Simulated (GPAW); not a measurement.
# Ti2CCl2 MXene monolayer: work function by functional and basis, part 2 of 2

Wanted: work functions and dipole of Ti2CCl2 MXene monolayer, with the cost of each level.

GPAW 26.7.0; GPAW, PAW setups; layer in a repeated cell with vacuum, relaxation of atoms and in-plane cell (the session's first sound run).

So far, upper work function (eV): step 3 (plane waves, PBE) 4.62; step 4 (self-consistent run: xc = "vdW-DF2", GPAW, PAW setups, GPAW) 5.09; step 5 (OptPBE vdW: xc = "optPBE-vdW", GPAW, PAW setups, GPAW) 4.88; step 6 (self-consistent run: xc = "revPBE") 4.51; step 7 (self-consistent run: xc = "RPBE") 4.51.

**8. Self-consistent run: xc = "LDA"**

Level of this step: GPAW, PAW setups; slab in vacuum (GPAW).

The same geometry under LDA, to see how far the functional moves the levels against the vacuum.

The input, run.py:

```python
import json
import numpy as np
from ase import Atoms
from gpaw import GPAW, PW

slab = Atoms(
    ['Cl', 'Ti', 'C', 'Ti', 'Cl'],
    positions=[
        [0.00000, 1.86523, 9.00000],
        [1.61534, 0.93261, 10.68378],
        [0.00000, 0.00000, 11.77440],
        [0.00000, 1.86523, 12.86501],
        [1.61534, 0.93261, 14.54879]],
    cell=[[3.23068, 0.0, 0.0], [-1.61534, 2.79785, 0.0], [0.0, 0.0, 23.5488]],
    pbc=[True, True, False])

slab.calc = GPAW(mode=PW(500), xc='LDA', kpts={'size': (12, 12, 1), 'gamma': True},
                 occupations={'name': 'fermi-dirac', 'width': 0.05}, nbands='160%',
                 convergence={'density': 1e-05}, maxiter=200,
                 poissonsolver={'dipolelayer': 'xy'},
                 symmetry={'tolerance': 1e-3}, txt='slab.txt')
result = {}
energy = slab.get_potential_energy()
fermi = slab.calc.get_fermi_level()
v = slab.calc.get_electrostatic_potential().mean((0, 1)) - fermi
n = slab.calc.get_pseudo_density().mean((0, 1))
L = slab.cell[2, 2]
z = np.arange(len(v)) * L / len(v)
low, high = slab.positions[:, 2].min(), slab.positions[:, 2].max()
below, above = np.interp([low - 6.8, high + 6.8], z, v)
slopes = [np.interp(x, z, np.gradient(v, z)) for x in (low - 6.8, high + 6.8)]
eps = np.array([[slab.calc.get_eigenvalues(k, s) for k in range(len(slab.calc.get_ibz_k_points()))]
                for s in range(slab.calc.get_number_of_spins())]) - fermi
top, bottom = eps[eps < 0].max(), eps[eps > 0].min()
dipole = slab.get_dipole_moment()[2]
print(f'energy {energy:.4f} eV, Fermi level {fermi:.4f} eV, dipole {dipole:.5f} e A')
print(f'potential 6.8 A off the faces, from the Fermi level: lower {below:.4f} eV, upper {above:.4f} eV')
print(f'slope of the potential there: lower {slopes[0]:.5f}, upper {slopes[1]:.5f} eV/A')
print(f'nearest levels on the mesh: {top:.4f} and {bottom:.4f} eV')
print('magnetic moment', round(slab.get_magnetic_moment(), 3))
result.update(energy=energy, fermi=fermi, dipole=dipole, below=below, above=above, slopes=slopes, edges=[top, bottom],
              z=z.tolist(), v=v.tolist(), n=n.tolist(), positions=slab.positions.tolist(),
              forces=slab.get_forces(apply_constraint=False).tolist(), moments=slab.get_magnetic_moments().tolist())
json.dump(result, open('result.json', 'w'))
```

Started as:

```sh
OMP_NUM_THREADS=1 OPENBLAS_NUM_THREADS=1 python run.py
```

Log:

```text
energy -36.8281 eV, Fermi level -0.4319 eV, dipole -0.00010 e A
potential 6.8 A off the faces, from the Fermi level: lower 4.8970 eV, upper 4.8998 eV
slope of the potential there: lower 0.00001, upper -0.00001 eV/A
nearest levels on the mesh: -0.0144 and 0.0038 eV
magnetic moment 0.0
```

Elapsed: 1.7 min, on 1 thread of Intel Xeon Platinum 8259CL at 2.50GHz (Skylake/Cascade Lake), shared host; peak memory 0.28 GiB.

This step gave:

```yaml
dipole_along_the_normal: -1.01e-4 e·Å
levels_nearest_the_fermi_level_on_the_mesh: -0.01437, 0.003799 eV from the Fermi level
upper_work_function: 4.900 eV
lower_work_function: 4.897 eV
```

The electrostatic potential energy of an electron (without an applied field's), less the Fermi level, planar mean oscillates, so the rows of the table below give means over windows of 1.6 Å about each position, cut where the curve ends. Its maxima inside the range that stand out by 2 % of the span (Å: eV): 9.8: -3.38, 11.4: -7.67, 12.2: -7.67, 13.8: -3.38. Its minima: 9.0: -18.4, 10.6: -16.0, 11.8: -11.4, 12.9: -16.0, 14.5: -18.4.

Table of electrostatic potential energy of an electron (without an applied field's), less the Fermi level, planar mean by z; means over each step:

```tsv
z (Å)	electrostatic potential energy of an electron (without an applied field's), less the Fermi level, planar mean (eV)
0.80	4.90
2.40	4.90
4.00	4.90
5.60	4.90
7.20	4.60
8.80	-7.99
10.40	-9.79
12.00	-9.98
13.60	-9.05
15.20	-4.08
16.80	4.84
18.40	4.90
20.00	4.90
21.60	4.90
23.20	4.90
```

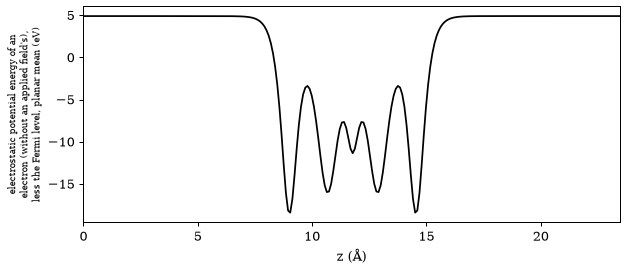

Electrostatic potential energy of an electron (without an applied field's), less the Fermi level, planar mean against z.

The upper face's work function is 4.900 eV, against 4.621 eV in the first plane-wave PBE run at this geometry.

**9. Real-space grid: mode = "fd"**

A real-space grid is a second complete basis, so it checks the plane-wave result.

run.py: that of step 8 with these lines changed.

```diff
@@ -3,3 +3,3 @@
 from ase import Atoms
-from gpaw import GPAW, PW
+from gpaw import GPAW
 
@@ -16,3 +16,3 @@
 
-slab.calc = GPAW(mode=PW(500), xc='LDA', kpts={'size': (12, 12, 1), 'gamma': True},
+slab.calc = GPAW(mode='fd', h=0.18, xc='PBE', kpts={'size': (12, 12, 1), 'gamma': True},
                  occupations={'name': 'fermi-dirac', 'width': 0.05}, nbands='160%',
```

Log:

```text
energy -33.1142 eV, Fermi level -4.6228 eV, dipole -0.00014 e A
potential 6.8 A off the faces, from the Fermi level: lower 4.6214 eV, upper 4.6242 eV
slope of the potential there: lower -0.00000, upper 0.00000 eV/A
nearest levels on the mesh: -0.0113 and 0.0114 eV
magnetic moment 0.0
```

The job ended after 4.3 min (1 thread; peak memory 0.71 GiB).

Numbers from this step:

```
dipole along the normal                    : -1.36e-4 e·Å
levels nearest the Fermi level on the mesh : -0.01132, 0.01143 eV from the Fermi level
upper work function                        : 4.624 eV
lower work function                        : 4.621 eV
```

The upper face's work function is 4.624 eV, against 4.621 eV in the first plane-wave PBE run at this geometry.

**10. Atomic orbitals: mode = "lcao"**

Atom-centred orbitals end a few angstrom from the surface, which tests how much the density's tail matters.

run.py: that of step 9 with these lines changed.

```diff
@@ -16,4 +16,4 @@
 
-slab.calc = GPAW(mode='fd', h=0.18, xc='PBE', kpts={'size': (12, 12, 1), 'gamma': True},
-                 occupations={'name': 'fermi-dirac', 'width': 0.05}, nbands='160%',
+slab.calc = GPAW(mode='lcao', basis='dzp', h=0.18, xc='PBE', kpts={'size': (12, 12, 1), 'gamma': True},
+                 occupations={'name': 'fermi-dirac', 'width': 0.05}, nbands='120%',
                  convergence={'density': 1e-05}, maxiter=200,
```

Log:

```text
energy -32.2502 eV, Fermi level -4.6694 eV, dipole -0.00014 e A
potential 6.8 A off the faces, from the Fermi level: lower 4.6680 eV, upper 4.6708 eV
slope of the potential there: lower 0.00000, upper 0.00000 eV/A
nearest levels on the mesh: -0.0152 and 0.0056 eV
magnetic moment 0.0
```

The job ended after 7.5 min (1 thread; peak memory 0.31 GiB).

This step gave:

| Quantity | Value |
| --- | --- |
| levels nearest the Fermi level on the mesh | -0.01524, 0.005552 eV from the Fermi level |
| upper work function | 4.671 eV |
| lower work function | 4.668 eV |

The upper face's work function is 4.671 eV, against 4.621 eV in the first plane-wave PBE run at this geometry.

**11. The ladder**

Times are for 1 thread of Intel Xeon Platinum 8259CL at 2.50GHz (Skylake/Cascade Lake), shared host. The runs compared:

```tsv
no.	run	upper work function (eV)	lower work function (eV)	time	memory (GiB)
1	pw	4.621	4.618	1.8 min	0.28
2	vdW DF2	5.093	5.090	2.2 min	0.48
3	optPBE vdW	4.876	4.873	2.3 min	0.48
4	revPBE	4.513	4.510	1.8 min	0.28
5	RPBE	4.515	4.512	1.8 min	0.28
6	LDA	4.900	4.897	1.7 min	0.28
7	fd	4.624	4.621	4.3 min	0.71
8	lcao	4.671	4.668	7.5 min	0.31
```

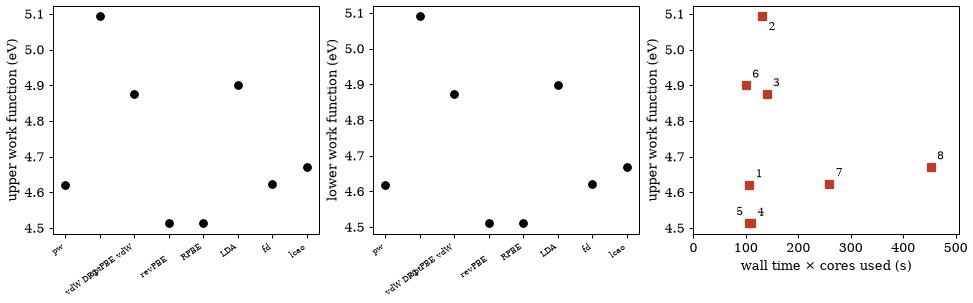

The series as plots; the last panel sets the first result against cost, with the runs numbered as in the table.

**12. Side by side**

Results and costs are gathered.

This step: comparison of work functions, dipole and cost (GPAW 26.7.0).

Ladder, by row:

```tsv
step	code	work function, upper (eV)	work function, lower (eV)	dipole (e Å)	wall time (s)	peak memory (GiB)	threads
pw	GPAW	4.621	4.618	-1.02e-4	107	0.28	1
vdW-DF2	GPAW	5.093	5.09	-1.02e-4	131.4	0.48	1
optPBE-vdW	GPAW	4.876	4.873	-1.02e-4	139.7	0.48	1
revPBE	GPAW	4.513	4.51	-1.02e-4	110.1	0.28	1
RPBE	GPAW	4.515	4.512	-1.02e-4	107	0.28	1
LDA	GPAW	4.9	4.897	-1.01e-4	100.2	0.28	1
fd	GPAW	4.624	4.621	-1.36e-4	259.6	0.71	1
lcao	GPAW	4.671	4.668	-1.36e-4	452.6	0.31	1
```

**13. Summary of results**

```json
{"work function, both faces": "4.62 eV", "dipole along the normal": "-1.0e-4 e Å"}
```

With plane waves and PBE the work function is 4.62 eV on the upper face and 4.62 eV on the lower. Over the sound runs of the table the upper face's work function spans 4.513 (revPBE) to 5.093 eV (vdW-DF2). The starting lattice was a guess from atomic radii; the relaxation moved it by 4 %. The runs had no spin polarisation, so a magnetic state, which thin layers of d-metal atoms can have, wasn't tested. The layer's cell and atoms come from the relaxation; spin-orbit coupling and temperature are left out.

[Logs are printed without paths, hosts, clocks, repeated set-up lines and the standing remarks that a program may print on its own settings, such as how far it seeks lower states.]

[Hosts, paths, dates, database ids (printed as entryN), source tags and the programs' standing remarks are cut or masked in the printed files.]
